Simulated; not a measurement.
# Geometry relaxation of Ge2F (part 1 of 2)

- system: Ge2F (Immm, 3 atoms in the cell)
- method: DFT PBE, scalar-relativistic, plane waves, PAW, no spin polarisation

The structure was made by a generator, so it may or may not be a known phase. Figures and captions count atoms from 1; the log counts them from 0 in places.

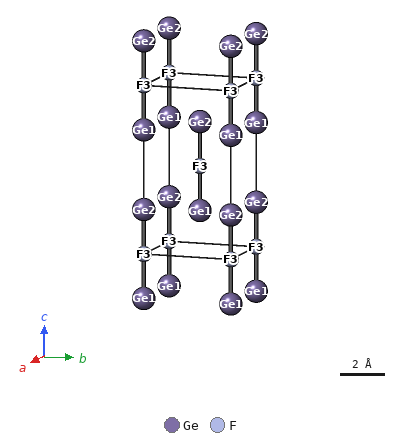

Figure 1. The structure as given in the input (ball-and-stick view of the cell 2 times as large as that of the calculation, set on its symmetry axes, seen slightly off an axis; atoms are numbered from 1 in the order of the input).

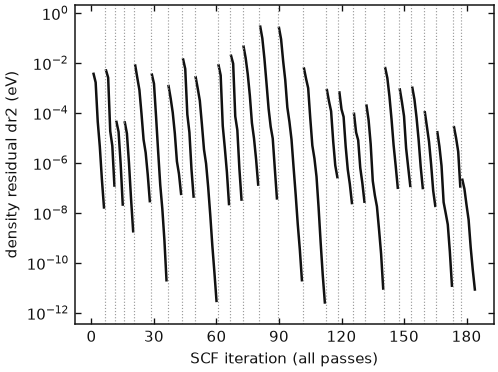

Figure 2. Convergence of the self-consistent field: density residual dr2 against the SCF iteration. The dotted lines part the SCF passes of the relaxation: geometry steps, rejected trials and re-solves on a re-selected basis. The 26 passes take 4 to 12 iterations each, 184 in all.

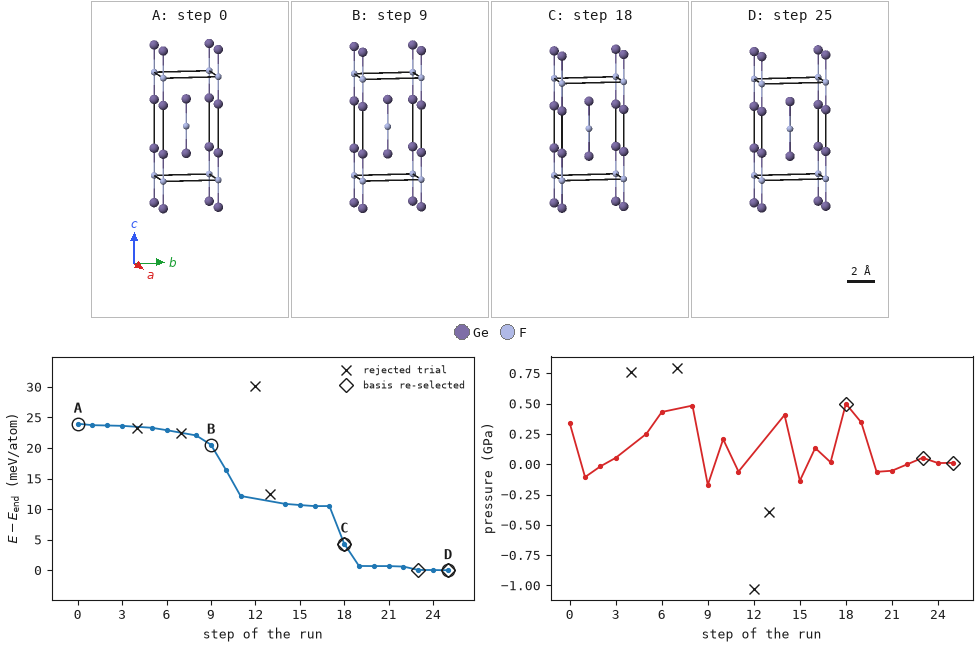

Figure 3. Frames of the relaxation (ball-and-stick view of the cell 2 times as large as that of the calculation, set on its symmetry axes, with bonded neighbours outside it, seen slightly off an axis) above the curves, on which the letters mark them (the first geometry is step 0 here and step 1 in the log).

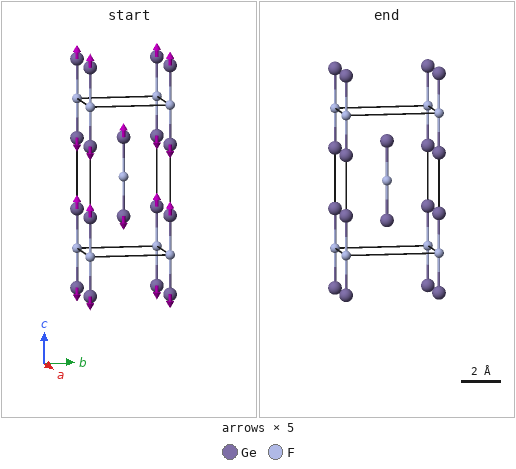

Figure 4. Before (left) and after (right) the relaxation, at one scale (ball-and-stick view of the cell 2 times as large as that of the calculation, set on its symmetry axes, with bonded neighbours outside it, seen slightly off an axis). The pink arrows give the displacements (without the part carried along by the change of the cell), magnified 5 times. The largest moves relative to the cell, 0.15 Å, are those of Ge1 and Ge2. F stays in place. Cell: a 3.467 → 2.917 Å (−15.9 %), b 4.201 → 4.884 Å (+16.3 %), c 7.797 → 7.286 Å (−6.5 %). Volume −8.6 %. Distances before and after: Ge1–F3 2.056 → 2.067 Å. The space group stays Immm (No. 71). Over 22 geometry steps the energy falls by 23.9 meV per atom. The largest force component goes from 0.048 to 0.0013 eV/Å. The pressure goes from 0.34 to 0.01 GPa. The line search rejected the trial steps at points 4, 7, 12, 13 (counted from 0) and went back. 2 further SCFs at an unchanged geometry re-selected the plane-wave basis for the new cell. The energy change given includes the shifts at the re-selections in mid-walk, which come without any move. A last SCF at the same geometry on a re-selected plane-wave basis shifts the energy by next to nothing (0.0 meV per atom). (Atoms are counted from 1 in the order of the input.)

The input that produced these results follows, with the program's output.

### Input file
```yaml
crystal:
  lattice:
    - [-1.7335162204, 2.1006520604, 3.8983470996]
    - [1.7335162204, -2.1006520604, 3.8983470996]
    - [1.7335162204, 2.1006520604, -3.8983470996]
  atoms:
    - { symbol: Ge, position: [0.7362435569, 0.7362435569, 0.0] }
    - { symbol: Ge, position: [0.2637564431, 0.2637564431, 0.0] }
    - { symbol: F, position: [0.0, 0.0, 0.0] }
basis:
  ecutwfc: 420
kpoints:
  mp_grid: { grid: [18, 18, 18] }
hamiltonian:
  xc: pbe
scf:
  occupations: { method: gaussian, width: 0.1 }
output:
  forces: true
  stress: true
  eigenvalues: true
relax:
  adjacent_minimum: "off"
  f_tol: 0.01
  max_steps: 80
  cell: { stress_tol: 0.05 }
```

Launched with:
```bash
dft run input.yaml --threads 1 --pin off --max-ram 2560MiB --backend cpu --events-out ev --progress --plain --runs-dir out
```

### Log
```
Engine: dft, x86_64-unknown-linux-gnu
Pseudopotentials: kind: paw
Pseudopotential: Ge, paw, valence charge 14, recommended cutoff 420 eV (normal), Ge.paw
Pseudopotential: F, paw, valence charge 7, recommended cutoff 420 eV (normal), F.paw
Functional definition: PBE
  parameter kappa = 0.804
  parameter beta = 0.06672455060314922
  exchange = pbe_x(kappa = kappa, mu = beta*pi^2/3)
  correlation = pbe_c(beta = beta)
Crystal: 3 atoms, lattice volume = 56.784 Å³
Basis set: ecut = 420 eV, 1091 PW (Γ), exchange–correlation on 64×64×64 points (8 copies of the dense FFT grid, shifted against one another)
Bands: 22, of which v1, the nominal top of the filled ones, is band 18 counted from 1 (17 counted from 0)
Symmetry: 8 space group operations
Space group: Immm (ITA 71), of the structure as read, at distance tolerance 3.8e-5 Å
k-points: 865 of 5832
Non-local potential: Ge, projectors of the file, l = 0: 2, l = 1: 2, l = 2: 3, l = 3: 1
Non-local potential: F, projectors of the file, l = 0: 2, l = 1: 2, l = 2: 1
PAW form: soft (Blöchl's): semilocal exchange-correlation on the pseudo side does not see the compensation charge
PAW one-centre angular grid: Ge, 590 points (default); XC on 64 Gauss nodes
PAW one-centre angular grid: F, 110 points (default); XC on 64 Gauss nodes
Initial density: superposition of atomic densities (neutral atoms: chi_scale 0, normalization atom), corrected by the library's trained network
Initial wavefunctions: pseudopotential atomic-orbital guess
Functional: x = pbe(κ = 0.804, μ = 0.2195149727645171), c = pbe(β = 0.06672455060314922)
SCF iter   1: F=—  HF=-9397.493341 eV  |F-HF|=—  |Δ(HF+E_count)|=         —  Δρ=2.50e-3  dr2=3.61e-3  ethr=1.77e-3  ⟨swp⟩=5.6  Hψ=83206  notcnv=0
preconditioner: auto → LDOS  [metal: Δε(μ)=0.012 eV  Ē_g=21.553 eV  σ=0.100 eV  W_gap=0.07  n_scr=14 (ndim 8)  ℏωp=29.2 eV  f_vac=0.057  D(μ)=0.98/eV (n_scr^D=6)  β→1.0]
SCF iter   2: F=—  HF=-9397.493231 eV  |F-HF|=—  |Δ(HF+E_count)|=   1.09e-4  Δρ=1.91e-3  dr2=1.64e-3  ethr=1.03e-5  ⟨swp⟩=2.0  Hψ=41240  notcnv=0  defer=1
SCF iter   3: F=—  HF=-9397.492627 eV  |F-HF|=—  |Δ(HF+E_count)|=   6.04e-4  Δρ=3.37e-4  dr2=4.42e-5  ethr=4.67e-6  ⟨swp⟩=2.0  Hψ=33869  notcnv=0  defer=1
SCF iter   4: F=—  HF=-9397.492643 eV  |F-HF|=—  |Δ(HF+E_count)|=   1.60e-5  Δρ=9.51e-5  dr2=4.38e-6  ethr=1.26e-7  ⟨swp⟩=2.0  Hψ=33859  notcnv=0  defer=1
SCF iter   5: F=—  HF=-9397.492645 eV  |F-HF|=—  |Δ(HF+E_count)|=   2.04e-6  Δρ=2.20e-5  dr2=2.12e-7  ethr=1.25e-8  ⟨swp⟩=2.0  Hψ=33814  notcnv=0  defer=1
SCF iter   6: F=-9397.492645 eV  HF=-9397.492645 eV  |F-HF|=5.58e-9  |Δ(HF+E_count)|=   3.13e-7  Δρ=6.51e-6  dr2=1.62e-8  ethr=2.86e-10  ⟨swp⟩=5.8  Hψ=78054  notcnv=0
SCF 1 converged in 6 iterations: F = -9397.492645 eV  dr2 = 1.62e-8
  greatest PAW one-centre occupation: 0.999 electrons in one spin orbital (limit 2), on the Ge atom at site 1 (counted from 0), in its partial waves of l = 2
relax step   1: F+E_penalty+E_count = -9397.49264549 eV  Δ(F+E_penalty+E_count) = +0.000e0 eV  max|allowed force component| = 4.790e-2 eV/Å  Δτ_max = 0.0000 Å  P = +0.339 GPa  Ω = 56.784 Å³  (6 SCF iters, dr2 threshold 1.00e-7 eV, accepted)
Crystal: 3 atoms, lattice volume = 57.769 Å³
Basis set: ecut = 420 eV, 1115 PW (Γ), exchange–correlation on 64×64×64 points (8 copies of the dense FFT grid, shifted against one another)
Initial density: handed on by an earlier stage of this run
Initial wavefunctions: those handed on with the density
iter 1 solved again at ethr=1.38e-5 eV; its pass at ethr=3.10e-3 eV (dr2=4.81e-3 eV) is discarded
SCF iter   1: F=—  HF=-9397.494857 eV  |F-HF|=—  |Δ(HF+E_count)|=         —  Δρ=3.06e-3  dr2=4.91e-3  ethr=1.38e-5  ⟨swp⟩=1.3  Hψ=100168  notcnv=0
preconditioner: auto → LDOS  [metal: Δε(μ)=0.009 eV  Ē_g=21.537 eV  σ=0.100 eV  W_gap=0.05  n_scr=14 (ndim 8)  ℏωp=28.9 eV  f_vac=0.066  D(μ)=1.02/eV (n_scr^D=6)  β→1.0]
SCF iter   2: F=—  HF=-9397.494151 eV  |F-HF|=—  |Δ(HF+E_count)|=   7.06e-4  Δρ=2.17e-3  dr2=2.55e-3  ethr=1.38e-5  ⟨swp⟩=2.0  Hψ=37724  notcnv=0
SCF iter   3: F=—  HF=-9397.493349 eV  |F-HF|=—  |Δ(HF+E_count)|=   8.02e-4  Δρ=2.26e-4  dr2=1.83e-5  ethr=7.28e-6  ⟨swp⟩=3.0  Hψ=34324  notcnv=0
SCF iter   4: F=—  HF=-9397.493364 eV  |F-HF|=—  |Δ(HF+E_count)|=   1.44e-5  Δρ=1.20e-4  dr2=4.72e-6  ethr=5.23e-8  ⟨swp⟩=2.0  Hψ=33996  notcnv=0
SCF iter   5: F=-9397.493363 eV  HF=-9397.493363 eV  |F-HF|=7.78e-8  |Δ(HF+E_count)|=   7.98e-7  Δρ=1.61e-5  dr2=1.22e-7  ethr=8.57e-10  ⟨swp⟩=3.5  Hψ=81968  notcnv=0
SCF 2 converged in 5 iterations: F = -9397.493363 eV  dr2 = 1.22e-7
relax step   2: F+E_penalty+E_count = -9397.49336293 eV  Δ(F+E_penalty+E_count) = -7.174e-4 eV  max|allowed force component| = 2.047e-2 eV/Å  Δτ_max = 0.0213 Å  P = -0.106 GPa  Ω = 57.769 Å³  energy of the carried Pulay correction = -1.431e-3 eV  (5 SCF iters, dr2 threshold 3.00e-7 eV, accepted)
[... from here on the SCF iterations and repeated set-up lines of each step are left out, up to the last step ...]
SCF 3 converged in 4 iterations: F = -9397.493514 eV  dr2 = 2.11e-8
relax step   3: F+E_penalty+E_count = -9397.49351403 eV  Δ(F+E_penalty+E_count) = -1.511e-4 eV  max|allowed force component| = 4.961e-3 eV/Å  Δτ_max = 0.0018 Å  P = -0.017 GPa  Ω = 57.724 Å³  energy of the carried Pulay correction = -1.366e-3 eV  (4 SCF iters, dr2 threshold 1.16e-7 eV, accepted)
SCF 4 converged in 5 iterations: F = -9397.493689 eV  dr2 = 1.80e-9
relax step   4: F+E_penalty+E_count = -9397.49368940 eV  Δ(F+E_penalty+E_count) = -1.754e-4 eV  max|allowed force component| = 1.046e-2 eV/Å  Δτ_max = 0.0001 Å  P = +0.053 GPa  Ω = 57.663 Å³  energy of the carried Pulay correction = -1.278e-3 eV  (5 SCF iters, dr2 threshold 2.94e-8 eV, accepted)
SCF 5 converged in 8 iterations: F = -9397.494533 eV  dr2 = 2.89e-8
relax step   5: F+E_penalty+E_count = -9397.49453250 eV  Δ(F+E_penalty+E_count) = -8.431e-4 eV  max|allowed force component| = 1.717e-1 eV/Å  Δτ_max = 0.0042 Å  P = +0.763 GPa  Ω = 56.825 Å³  energy of the carried Pulay correction = -6.024e-5 eV  (8 SCF iters, dr2 threshold 4.24e-8 eV, rejected (line search))
SCF 6 converged in 8 iterations: F = -9397.494629 eV  dr2 = 1.97e-11
relax step   6: F+E_penalty+E_count = -9397.49462949 eV  Δ(F+E_penalty+E_count) = -9.401e-4 eV  max|allowed force component| = 5.193e-2 eV/Å  Δτ_max = 0.0037 Å  P = +0.252 GPa  Ω = 57.389 Å³  energy of the carried Pulay correction = -8.825e-4 eV  (8 SCF iters, accepted)
SCF 7 converged in 7 iterations: F = -9397.495798 eV  dr2 = 5.66e-8
relax step   7: F+E_penalty+E_count = -9397.49579815 eV  Δ(F+E_penalty+E_count) = -1.169e-3 eV  max|allowed force component| = 9.710e-2 eV/Å  Δτ_max = 0.0039 Å  P = +0.431 GPa  Ω = 57.080 Å³  energy of the carried Pulay correction = -4.330e-4 eV  (7 SCF iters, dr2 threshold 3.00e-7 eV, accepted)
SCF 8 converged in 6 iterations: F = -9397.497147 eV  dr2 = 4.40e-8
relax step   8: F+E_penalty+E_count = -9397.49714680 eV  Δ(F+E_penalty+E_count) = -1.349e-3 eV  max|allowed force component| = 2.222e-1 eV/Å  Δτ_max = 0.0178 Å  P = +0.798 GPa  Ω = 56.011 Å³  energy of the carried Pulay correction = +1.139e-3 eV  (6 SCF iters, dr2 threshold 3.00e-7 eV, rejected (line search))
SCF 9 converged in 11 iterations: F = -9397.498398 eV  dr2 = 2.94e-12
relax step   9: F+E_penalty+E_count = -9397.49839772 eV  Δ(F+E_penalty+E_count) = -2.600e-3 eV  max|allowed force component| = 1.108e-1 eV/Å  Δτ_max = 0.0162 Å  P = +0.484 GPa  Ω = 56.473 Å³  energy of the carried Pulay correction = +4.554e-4 eV  (11 SCF iters, accepted)
SCF 10 converged in 6 iterations: F = -9397.502963 eV  dr2 = 2.21e-8
relax step  10: F+E_penalty+E_count = -9397.50296325 eV  Δ(F+E_penalty+E_count) = -4.566e-3 eV  max|allowed force component| = 3.585e-2 eV/Å  Δτ_max = 0.0290 Å  P = -0.170 GPa  Ω = 56.168 Å³  energy of the carried Pulay correction = +9.062e-4 eV  (6 SCF iters, dr2 threshold 3.00e-7 eV, accepted)
SCF 11 converged in 6 iterations: F = -9397.515134 eV  dr2 = 3.34e-8
relax step  11: F+E_penalty+E_count = -9397.51513374 eV  Δ(F+E_penalty+E_count) = -1.217e-2 eV  max|allowed force component| = 6.817e-2 eV/Å  Δτ_max = 0.0336 Å  P = +0.206 GPa  Ω = 54.552 Å³  energy of the carried Pulay correction = +3.333e-3 eV  (6 SCF iters, dr2 threshold 3.00e-7 eV, accepted)
SCF 12 converged in 8 iterations: F = -9397.528114 eV  dr2 = 1.33e-7
relax step  12: F+E_penalty+E_count = -9397.52811357 eV  Δ(F+E_penalty+E_count) = -1.298e-2 eV  max|allowed force component| = 1.003e-1 eV/Å  Δτ_max = 0.0506 Å  P = -0.061 GPa  Ω = 52.837 Å³  energy of the carried Pulay correction = +5.987e-3 eV  (8 SCF iters, dr2 threshold 3.00e-7 eV, accepted)
SCF 13 converged in 9 iterations: F = -9397.474116 eV  dr2 = 3.73e-8
relax step  13: F+E_penalty+E_count = -9397.47411567 eV  Δ(F+E_penalty+E_count) = +5.400e-2 eV  max|allowed force component| = 5.375e-1 eV/Å  Δτ_max = 0.1986 Å  P = -1.026 GPa  Ω = 48.976 Å³  energy of the carried Pulay correction = +1.228e-2 eV  (9 SCF iters, dr2 threshold 3.00e-7 eV, rejected (line search))
SCF 14 converged in 12 iterations: F = -9397.527040 eV  dr2 = 1.98e-11
relax step  14: F+E_penalty+E_count = -9397.52703958 eV  Δ(F+E_penalty+E_count) = +1.074e-3 eV  max|allowed force component| = 1.008e-1 eV/Å  Δτ_max = 0.0300 Å  P = -0.392 GPa  Ω = 52.351 Å³  energy of the carried Pulay correction = +6.755e-3 eV  (12 SCF iters, rejected (line search))
SCF 15 converged in 11 iterations: F = -9397.531990 eV  dr2 = 2.55e-12
relax step  15: F+E_penalty+E_count = -9397.53198989 eV  Δ(F+E_penalty+E_count) = -3.876e-3 eV  max|allowed force component| = 5.661e-2 eV/Å  Δτ_max = 0.0278 Å  P = +0.406 GPa  Ω = 51.820 Å³  energy of the carried Pulay correction = +7.602e-3 eV  (11 SCF iters, accepted)
SCF 16 converged in 6 iterations: F = -9397.532565 eV  dr2 = 2.65e-7
relax step  16: F+E_penalty+E_count = -9397.53256481 eV  Δ(F+E_penalty+E_count) = -5.749e-4 eV  max|allowed force component| = 1.538e-2 eV/Å  Δτ_max = 0.0063 Å  P = -0.136 GPa  Ω = 52.008 Å³  energy of the carried Pulay correction = +7.302e-3 eV  (6 SCF iters, dr2 threshold 3.00e-7 eV, accepted)
SCF 17 converged in 7 iterations: F = -9397.533095 eV  dr2 = 2.43e-8
relax step  17: F+E_penalty+E_count = -9397.53309527 eV  Δ(F+E_penalty+E_count) = -5.305e-4 eV  max|allowed force component| = 8.170e-3 eV/Å  Δτ_max = 0.0010 Å  P = +0.134 GPa  Ω = 51.679 Å³  energy of the carried Pulay correction = +7.827e-3 eV  (7 SCF iters, dr2 threshold 9.64e-8 eV, accepted)
SCF 18 converged in 6 iterations: F = -9397.533071 eV  dr2 = 2.75e-8
relax step  18: F+E_penalty+E_count = -9397.53307138 eV  Δ(F+E_penalty+E_count) = +2.389e-5 eV  max|allowed force component| = 2.323e-4 eV/Å  Δτ_max = 0.0008 Å  P = +0.016 GPa  Ω = 51.793 Å³  energy of the carried Pulay correction = +7.645e-3 eV  (6 SCF iters, dr2 threshold 1.81e-7 eV, accepted)
SCF 19 converged in 9 iterations: F = -9397.551554 eV  dr2 = 9.20e-12
relax step  19: F+E_penalty+E_count = -9397.55155382 eV  Δ(F+E_penalty+E_count) = -1.848e-2 eV  max|allowed force component| = 6.097e-4 eV/Å  Δτ_max = 0.0000 Å  P = +0.499 GPa  Ω = 51.793 Å³  stress off target by 1.65e0 GPa  SCF on the basis re-selected at this cell (its energy is not comparable with the rows above)  (9 SCF iters)
SCF 20 converged in 7 iterations: F = -9397.562487 eV  dr2 = 9.94e-8
relax step  20: F+E_penalty+E_count = -9397.56248729 eV  Δ(F+E_penalty+E_count) = -1.093e-2 eV  max|allowed force component| = 2.051e-3 eV/Å  Δτ_max = 0.0103 Å  P = +0.345 GPa  Ω = 51.462 Å³  energy of the carried Pulay correction = +4.352e-4 eV  (7 SCF iters, dr2 threshold 3.00e-7 eV, accepted)
SCF 21 converged in 6 iterations: F = -9397.562538 eV  dr2 = 1.18e-7
relax step  21: F+E_penalty+E_count = -9397.56253794 eV  Δ(F+E_penalty+E_count) = -5.065e-5 eV  max|allowed force component| = 1.479e-2 eV/Å  Δτ_max = 0.0019 Å  P = -0.063 GPa  Ω = 51.766 Å³  energy of the carried Pulay correction = -1.409e-4 eV  (6 SCF iters, dr2 threshold 3.00e-7 eV, accepted)
SCF 22 converged in 6 iterations: F = -9397.562542 eV  dr2 = 9.70e-8
relax step  22: F+E_penalty+E_count = -9397.56254179 eV  Δ(F+E_penalty+E_count) = -3.849e-6 eV  max|allowed force component| = 4.875e-3 eV/Å  Δτ_max = 0.0087 Å  P = -0.054 GPa  Ω = 51.979 Å³  energy of the carried Pulay correction = -4.501e-4 eV  (6 SCF iters, dr2 threshold 2.35e-7 eV, accepted)
SCF 23 converged in 6 iterations: F = -9397.562778 eV  dr2 = 1.87e-8
```

The PBE cell relaxation behind this (3 atoms in its input) took 14 min on one thread of Intel Xeon 6975P-C (Granite Rapids), with a peak memory of 1.1 GiB. The host was shared, and the program was a development build.
